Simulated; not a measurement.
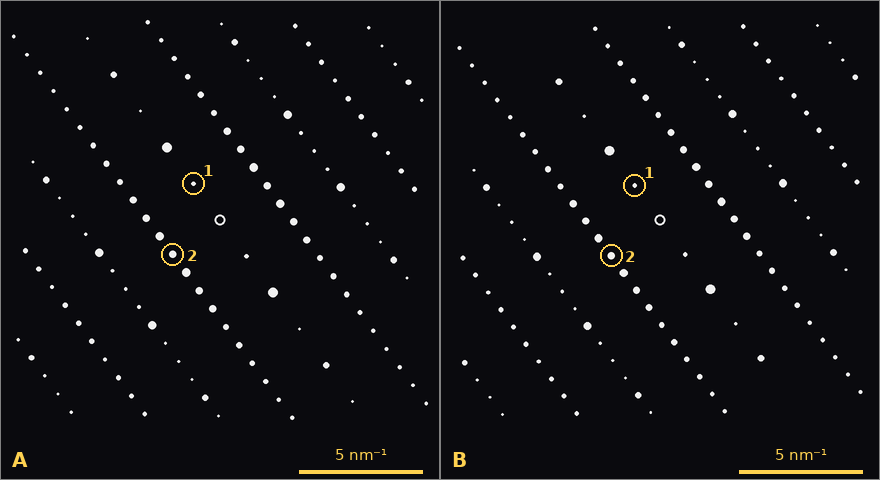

Kinematic electron diffraction patterns (120 kV, B = 0.5 Å², same scale) along [101] of the run's own cell, for the start and the end of one relaxation of K2Sr with DFT PBE, scalar-relativistic, plane waves, PAW. k mesh 4×4×8. The start is a generated model structure, and the relaxation ends in the nearest stationary point of its symmetry, not necessarily the ground state. Spot 1 is 0 -2 0 and spot 2 is 1 0 -1 in both.

Start structure:

```
K Sr
1.0
    10.86097    0.00000    0.00000
     0.00000   10.86097    0.00000
     0.00000    0.00000    4.53171
K Sr
4 2
Cartesian
  2.8695 2.8695 0.0000
  2.5610 8.3000 2.2659
  7.9915 7.9915 0.0000
  8.3000 2.5610 2.2659
  0.0000 0.0000 0.0000
  5.4305 5.4305 2.2659
```

> Which pattern belongs to the start structure, and which to the relaxed one?

A is the start: its cell gives d(1) = 5.430 Å, d(2) = 4.182 Å and an angle of 90.0°. B is the relaxed structure, with d(1) = 5.699 Å (+4.9 %), d(2) = 4.037 Å (-3.5 %) and 90.0°.

> Summarise the relaxation behind the change.

The volume changed by +4.9 % to 93.46 Å³ an atom; with the mean shift removed, the atoms moved by up to 0.04 Å relative to the cell; the space group stayed P4_2/mnm (No. 136); the free energy fell by 14 meV an atom. Relaxed cell: a = 11.398 Å, b = 11.398 Å, c = 4.316 Å, α = 90.00°, β = 90.00°, γ = 90.00°.

Cost: the PBE cell relaxation behind this (6 atoms in its input) needed 2.6 min on one thread of Arm Neoverse V2, with a peak memory of 0.82 GiB. Launch command: `dft run input.yaml --threads 1 --pin off --max-ram 2560MiB --backend cpu --events-out ev --progress --plain --runs-dir out`. The host was shared with other jobs. The program was a development build.
